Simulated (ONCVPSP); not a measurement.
**Pseudopotential generation for Cu: ONCV, LDA (Perdew-Wang 92)**

Aim: build the potential from the settings below, then test how well it stands in for the atom: other configurations, scattering, ghost states and the plane-wave cutoff that it needs.

Program: ONCVPSP 4.0.1.1 (patched build). Reference atom: LDA (Perdew-Wang 92), scalar-relativistic, spherical and spin-unpolarised. All values are calculated.

## (1) The design

The settings as typed:

| Property | Result |
| --- | --- |
| element | copper (Cu, Z = 29) |
| type | optimised norm-conserving Vanderbilt (ONCV) |
| frozen core | [Ar] |
| valence charge | 11 |
| reference configuration | 3d10 4s1 |
| partial waves | 4s: rc 2.20 bohr, ncon 4, nbas 7, qcut 2.8 1/bohr, 2 projectors, debl 2.4 Ha; p scattering state at 0.16 Ha: rc 2.00 bohr, ncon 4, nbas 8, qcut 3.5 1/bohr, 2 projectors, debl 3.1 Ha; 3d: rc 1.35 bohr, ncon 4, nbas 9, qcut 10.8 1/bohr, local; f scattering state at 0.08 Ha: rc 2.00 bohr, ncon 5, nbas 8, qcut 4.8 1/bohr, 3 projectors, debl 1.5 Ha |
| local potential | the d channel |
| core correction | not asked for |

The nodes and maxima of the atom's own shells, from an earlier all-electron run, set the scale for the radii.

All-electron outer shells of the reference configuration (LDA (PZ), scalar-relativistic, ld1.x):

```tsv
shell	level (eV)	outermost node (bohr)	outermost maximum (bohr)
3p	-72.03	0.26	0.62
3d	-5.32	–	0.60
4s	-4.87	0.89	2.24
4p	-0.79	0.98	3.52
```

## (2) Generation

Cu.dat

```
# ATOM AND REFERENCE CONFIGURATION
# atsym  z   nc   nv     iexc    psfile
  Cu 29.00    5    2  -001012      upf
#
#   n    l    f
    1    0    2.00
    2    0    2.00
    2    1    6.00
    3    0    2.00
    3    1    6.00
    3    2   10.00
    4    0    1.00
#
# PSEUDOPOTENTIAL AND OPTIMIZATION
# lmax
    3
#
#   l,   rc,      ep,       ncon, nbas, qcut
    0    2.20    0.00    4    7    2.80
    1    2.00    0.16    4    8    3.50
    2    1.35    0.00    4    9   10.80
    3    2.00    0.08    5    8    4.80
#
# LOCAL POTENTIAL
# lloc, lpopt,  rc(5),   dvloc0
    2    5    1.35    0.00
#
# VANDERBILT-KLEINMAN-BYLANDER PROJECTORs
# l, nproj, debl
    0    2    2.40
    1    2    3.10
    2    0    3.90
    3    3    1.50
#
# MODEL CORE CHARGE
# icmod, fcfact, rcfact
    0    0.00    0.00
#
# LOG DERIVATIVE ANALYSIS
# epsh1, epsh2, depsh
   -2.00    5.00    0.02
#
# OUTPUT GRID
# rlmax, drl
    6.00    0.01
#
# TEST CONFIGURATIONS
# ncnf
    4
# nvcnf
#   n    l    f
    2
    3    2   10.00
    4    0    0.00
#
    2
    3    2    9.00
    4    0    0.00
#
    2
    3    2    8.00
    4    0    0.00
#
    2
    3    2   10.00
    4    0    0.50
#
```

Launch:

```
$ oncvpsp.x < Cu.dat > Cu.out
```

The output, Cu.out (without the consistency checks and plot data):

```text
ONCVPSP  (Optimized Norm-Conservinng Vanderbilt PSeudopotential)
scalar-relativistic version 4.0.1.1, modified

#   n    l    f        energy (Ha)
    1    0    2.00    -3.2461996E+02
    2    0    2.00    -3.8968717E+01
    2    1    6.00    -3.3678021E+01
    3    0    2.00    -4.1949477E+00
    3    1    6.00    -2.6471307E+00
    3    2   10.00    -1.9566612E-01
    4    0    1.00    -1.7853985E-01

Reference configufation results
  iterations    39
  all-electron total energy (Ha)   -1.65226354D+03

Begin loop to  construct optimized pseudo wave functions
and semi-local pseudopoentials for all angular momenta

   Wellstate for l =  0  n =  6
     eigenvalue =   2.2215
     asymptotic potential =   2.7215
     half-point radius =  3.9981

Calculating optimized projector #   1

 for l=   0

    Fraction of norm inside rc  0.316430
    Optimizing pswf for qcut=   2.81 a_B^-1,  ecut=   3.94 Ha
    Residual kinetic energy error=  2.57D-03 Ha

    Energy error per electron        Cutoff
         Ha          eV             Ha
         0.01000     0.27211        2.59
         0.00100     0.02721        7.40
         0.00010     0.00272       21.58
         0.00001     0.00027       26.19

Calculating optimized projector #   2

 for l=   0

    Fraction of norm inside rc  0.139832
    Optimizing pswf for qcut=   2.81 a_B^-1,  ecut=   3.94 Ha
    Residual kinetic energy error=  1.23D-01 Ha

    Energy error per electron        Cutoff
         Ha          eV             Ha
         0.01000     0.27211        8.18
         0.00100     0.02721       24.70
         0.00010     0.00272       31.60
         0.00001     0.00027       35.92

   Wellstate for l =  1  n =  4
     eigenvalue =   0.1600
     asymptotic potential =   0.6600
     half-point radius =  3.6529

   Wellstate for l =  1  n =  6
     eigenvalue =   3.2600
     asymptotic potential =   3.7600
     half-point radius =  3.5273

Calculating optimized projector #   1

 for l=   1

    Fraction of norm inside rc  0.228777
    Optimizing pswf for qcut=   3.51 a_B^-1,  ecut=   6.14 Ha
    Residual kinetic energy error=  1.67D-04 Ha

    Energy error per electron        Cutoff
         Ha          eV             Ha
         0.01000     0.27211        1.61
         0.00100     0.02721        4.45
         0.00010     0.00272        7.06
         0.00001     0.00027       21.18

Calculating optimized projector #   2

 for l=   1

    Fraction of norm inside rc  0.142992
    Optimizing pswf for qcut=   3.51 a_B^-1,  ecut=   6.14 Ha
    Residual kinetic energy error=  4.49D-02 Ha

    Energy error per electron        Cutoff
         Ha          eV             Ha
         0.01000     0.27211        8.67
         0.00100     0.02721       29.80
         0.00010     0.00272       65.89
         0.00001     0.00027       84.74

Calculating optimized projector #   1

 for l=   2

    Fraction of norm inside rc  0.766745
    Optimizing pswf for qcut=  10.81 a_B^-1,  ecut=  58.41 Ha
    Residual kinetic energy error=  5.03D-05 Ha

    Energy error per electron        Cutoff
         Ha          eV             Ha
         0.01000     0.27211       43.00
         0.00100     0.02721       50.15
         0.00010     0.00272       56.43
         0.00001     0.00027      175.09

   Wellstate for l =  3  n =  4
     eigenvalue =   0.0800
     asymptotic potential =   0.5800
     half-point radius = 32.8072

   Wellstate for l =  3  n =  5
     eigenvalue =   1.5800
     asymptotic potential =   2.0800
     half-point radius =  4.8069

   Wellstate for l =  3  n =  6
     eigenvalue =   3.0800
     asymptotic potential =   3.5800
     half-point radius =  4.3044

Calculating optimized projector #   1

 for l=   3

    Fraction of norm inside rc  0.000006
    Optimizing pswf for qcut=   4.80 a_B^-1,  ecut=  11.52 Ha
    Residual kinetic energy error=  9.62D-09 Ha

    Energy error per electron        Cutoff
         Ha          eV             Ha
         0.01000     0.27211        0.06
         0.00100     0.02721        0.22
         0.00010     0.00272        0.42
         0.00001     0.00027        0.87

Calculating optimized projector #   2

 for l=   3

    Fraction of norm inside rc  0.116917
    Optimizing pswf for qcut=   4.80 a_B^-1,  ecut=  11.52 Ha
    Residual kinetic energy error=  1.22D-03 Ha

    Energy error per electron        Cutoff
         Ha          eV             Ha
         0.01000     0.27211        6.34
         0.00100     0.02721       11.96
         0.00010     0.00272       17.14
         0.00001     0.00027       33.79

Calculating optimized projector #   3

 for l=   3

    Fraction of norm inside rc  0.193920
    Optimizing pswf for qcut=   4.80 a_B^-1,  ecut=  11.52 Ha
    Residual kinetic energy error=  1.67D-02 Ha

    Energy error per electron        Cutoff
         Ha          eV             Ha
         0.01000     0.27211       12.85
         0.00100     0.02721       18.33
         0.00010     0.00272       47.32
         0.00001     0.00027       79.83

Construct Vanderbilt / Kleinmman-Bylander projectors

B matrix Hermiticity error, ll=   0
   1   2   -9.6807E-05

  Orthonormal projector coefficients  1.3322E+01  1.2180E+00

B matrix Hermiticity error, ll=   1
   1   2   -1.4784E-04

  Orthonormal projector coefficients  9.3885E+00  6.1822E-01

B matrix Hermiticity error, ll=   3
   1   2    9.4154E-08
   1   3   -3.3865E-07
   2   3    3.5843E-05

  Orthonormal projector coefficients  1.8573E+02 -8.8582E+00 -5.3944E-01

Pseudoatom total energy  -47.441803

Diagnostic tests using Vanderbilt-Kleinman-Bylander pseudopotentials
  1 or more projectors used as specified by nproj input data

   l    rcore       rmatch      e in        delta e   norm test  slope test

   0   2.2090325   2.2761035  -0.1785398  -0.0000005   1.0000166   1.0001105
   0   2.2090325   2.2761035   2.2214601   0.0000150   1.0001716   1.0001716

   1   2.0074023   2.0683513   0.1600000   0.0000025   1.0000317   1.0000317
   1   2.0074023   2.0683513   3.2600000   0.0000103   1.0000966   1.0000966

   2   1.3525947   1.3936624  -0.1956661  -0.0000018   0.9999976   1.0000069

   3   2.0074023   2.0683513   0.0800000   0.0000058   1.0000225   1.0000225
   3   2.0074023   2.0683513   1.5800000   0.0000230   1.0000557   1.0000557
   3   2.0074023   2.0683513   3.0800000   0.0000114   1.0001331   1.0001331

 Testing for bound ghosts
   n   l    E NL Schr. Eq   E Basis Diag.   E Cutoff

       0                       -3.722809     38.22  WARNING - GHOST(-)
   1   0       -0.178540       -0.171482     38.22

   2   1       -0.028772        0.030481     74.46

 Testing for highly-localized positive-energy ghosts
       l    <radius>/rc     E Basis Diag.   E Cutoff

       1        0.317510        2.186933     74.46  WARNING - GHOST(+)

       3        0.485757      232.159648    121.15  WARNING - GHOST(+)

Test configuration 0

   n   l     f        eae           eps        diff
   1   0  2.0000 -324.61996195
   2   0  2.0000  -38.96871653
   2   1  6.0000  -33.67802090
   3   0  2.0000   -4.19494765
   3   1  6.0000   -2.64713068
   3   2 10.0000   -0.19566612   -0.19566795   -1.83D-06
   4   0  1.0000   -0.17853985   -0.17854037   -5.28D-07

    Total energies and differences
      AE_ref= -1.65226354D+03  AE_tst= -1.65226354D+03  dif=  0.00D+00
      PS_ref= -4.74418029D+01  PS_tst= -4.74418029D+01  dif= -1.42D-14
      PSP excitation error=  1.42D-14

Test configuration 1

   n   l     f        eae           eps        diff
   1   0  2.0000 -324.93950587
   2   0  2.0000  -39.27851046
   2   1  6.0000  -33.98869132
   3   0  2.0000   -4.51415194
   3   1  6.0000   -2.96742625
   3   2 10.0000   -0.51474213   -0.51327064    1.47D-03

    Total energies and differences
      AE_ref= -1.65226354D+03  AE_tst= -1.65195377D+03  dif=  3.10D-01
      PS_ref= -4.74418029D+01  PS_tst= -4.71319404D+01  dif=  3.10D-01
      PSP excitation error= -9.94D-05

Test configuration 2

   n   l     f        eae           eps        diff
   1   0  2.0000 -325.56606652
   2   0  2.0000  -39.91728589
   2   1  6.0000  -34.62600406
   3   0  2.0000   -5.13741963
   3   1  6.0000   -3.58579148
   3   2  9.0000   -1.10195248   -1.10877360   -6.82D-03

    Total energies and differences
      AE_ref= -1.65226354D+03  AE_tst= -1.65115671D+03  dif=  1.11D+00
      PS_ref= -4.74418029D+01  PS_tst= -4.63330115D+01  dif=  1.11D+00
      PSP excitation error= -1.96D-03

Test configuration 3

psatom: WARNING lschvkbb convergence error n,l,iter=   3   2   3
ea(ii),et,emin,emax -1.956680E-01 -2.152347E-01 -2.152347E-01 -2.152347E-01
run_config: WARNING for fully non-local PS atom, stg. 1
 WARNING no output for configuration 4

Test configuration 4

   n   l     f        eae           eps        diff
   1   0  2.0000 -324.77185203
   2   0  2.0000  -39.11635318
   2   1  6.0000  -33.82604311
   3   0  2.0000   -4.34683201
   3   1  6.0000   -2.79953617
   3   2 10.0000   -0.34780637   -0.34719944    6.07D-04
   4   0  0.5000   -0.30830996   -0.30842798   -1.18D-04

    Total energies and differences
      AE_ref= -1.65226354D+03  AE_tst= -1.65214225D+03  dif=  1.21D-01
      PS_ref= -4.74418029D+01  PS_tst= -4.73205170D+01  dif=  1.21D-01
      PSP excitation error= -4.43D-06
```

Run time: 5.4 s. Hardware: 1 thread of Neoverse-N1, shared host.

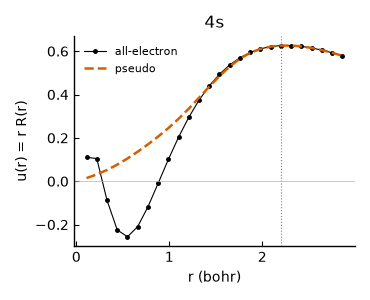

All-electron and pseudo partial waves (4s), with the matching radii dotted. The curves join 26 sampled radii, too few to resolve the innermost nodes.

## (3) The configuration tests of the same run

1 test gave no usable energy difference (3d8 4s0).

Excitation and ionisation energies from 3d10 4s1, with the error of the potential.

```tsv
valence configuration	charge	ΔE all-electron (eV)	error AE − PS (meV)
3d10 4s0	+1	8.429	-2.7
3d9 4s0	+2	30.118	-53
3d10 4s0.5	+0.5	3.300	-0.1
```

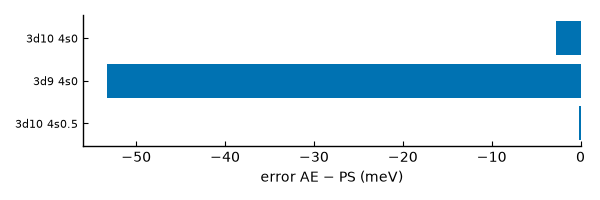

Error of the potential in each test configuration.

## (4) Logarithmic derivatives

Taken from the files of the generation run. The phase is arctan(r·R′/R) of the radial function R, unwrapped, with energies in Ha. A pole is an energy at which the radial function vanishes at the test radius. The pseudo phase is shifted by a multiple of π to meet the all-electron one at the reference energy. Levels narrower than the energy grid can be missing from the poles. The last column is the largest difference on the grid between −0.5 and +0.5 Ha.

```tsv
channel	radius (bohr)	reference (Ha)	poles AE	poles PS	window around the reference with phases within 0.05 rad (Ha)	largest difference near zero (rad)
s	2.24	-0.18	1.22	1.22	below 3.3	0.000
p	2.03	0.16	2.53	2.13, 2.56	below 2.1	0.006
d	1.37	-0.20	0.50	0.60	-0.6 to 0.8	0.021
f	2.03	0.08	3.96	3.96	the whole range	0.000
```

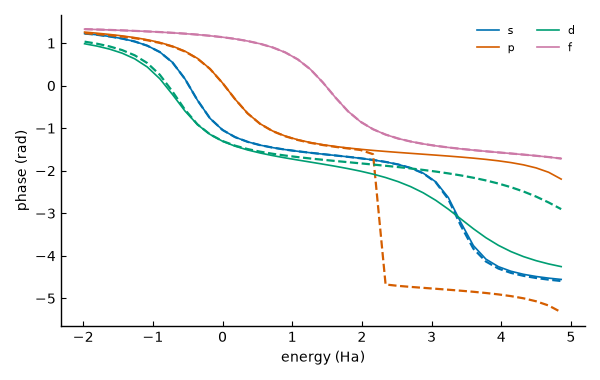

All-electron (solid) and pseudo (dashed) phases against energy.

## (5) Plane-wave cutoff and ghosts

From the same output: the cutoffs (Ha) at which the residual kinetic energy of the hardest occupied pseudo-wave falls to 1 and 0.1 mHa per electron are 50 Ha and 56 Ha.

The program's own ghost test: GHOST(-) flagged for s at -101.3 eV; GHOST(+) flagged for p at 59.5 eV, f at 6317.4 eV.

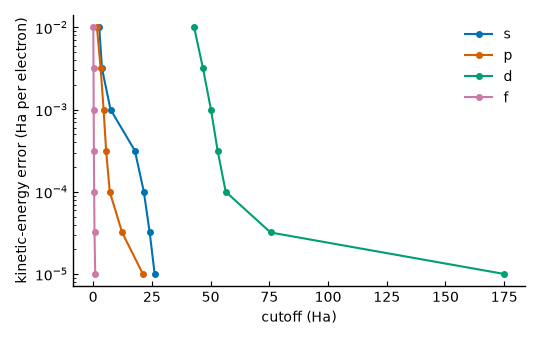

Convergence profile of the first projector's wave in each channel.

## (6) Results

| quantity | value |
| --- | --- |
| cutoffs for 1 and 0.1 mHa per electron, occupied waves | 50 Ha and 56 Ha |
| bound ghosts | s at -101.30 eV |
| GHOST(+) flags | p at 60 eV (1 near or above the test basis's cutoff) |
| largest test error (AE − PS) | -53 meV, for 3d9 4s0 (1 test unsolved) |
| largest phase difference near zero energy, channels read | 0.021 rad |

A bound ghost (s) makes it unfit for use: electrons can fall into a state that the atom doesn't have. By total energies transferability is fair where solved: the largest error is 53 meV on 30.1 eV, for 3d9 4s0. Of the tests 1 gave no usable energy difference, which is a warning in itself. The potential is hard: the looser tolerance needs 50 Ha. At the looser tolerance the 3d wave is the slowest; 4s needs 7 Ha. Near zero energy the phases of the channels with partial waves agree within 0.021 rad. The program also flags highly localised states, GHOST(+) (p).
